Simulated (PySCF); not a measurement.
```
atom    x (Å)    y (Å)    z (Å)
   C   2.5052   0.9446   0.7142
   N   1.7167   1.7630   0.6439
   B   0.4898  -1.2270  -1.0198
  Cl   1.7488  -2.0949  -0.2029
   N  -0.5156  -0.6228  -0.2983
   C  -1.5557   0.1700  -0.9181
   C  -0.6424  -0.6389   1.1445
   H   3.2294   0.1759   0.7775
   H   0.5286  -1.1763  -2.1881
   H  -1.4448   0.1525  -1.9985
   H  -2.5401  -0.2253  -0.6533
   H  -1.4914   1.2041  -0.5706
   H   0.1240  -1.2755   1.5788
   H  -1.6270  -1.0203   1.4277
   H  -0.5298   0.3731   1.5410
```

Geometry: GFN2-xTB; at this geometry the atoms fall into two loosely joined parts.

All numbers below come from PBE0/pcSseg-1, SCF density, gas phase, non-relativistic (PySCF).

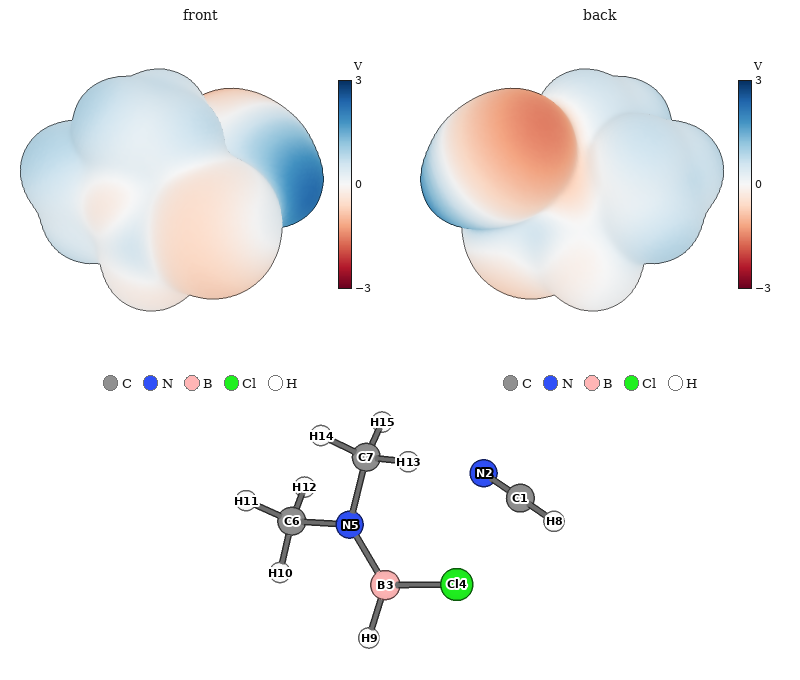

C3H8BClN2. The electrostatic potential painted on the density surface at 0.002 e/bohr³, seen from the front and from behind; the colour scale runs from red (negative) to blue (positive). The bare structure is drawn below in the same view.

Where is the surface potential most negative and most positive?

The most negative region (about −1.5 V) lies over N2, the most positive (about +2.2 V) over H8. N2 is a likely acceptor of a hydrogen bond.

What dipole moment does the calculation give?

Its dipole moment is 1.01 D.

Run time: the PBE0/pcSseg-1 NMR shielding run behind this (15 atoms in its input) took 49 s (wall time) on one thread of Arm Neoverse N1, with a peak memory of 0.73 GiB. The host was shared, so the time is rough.
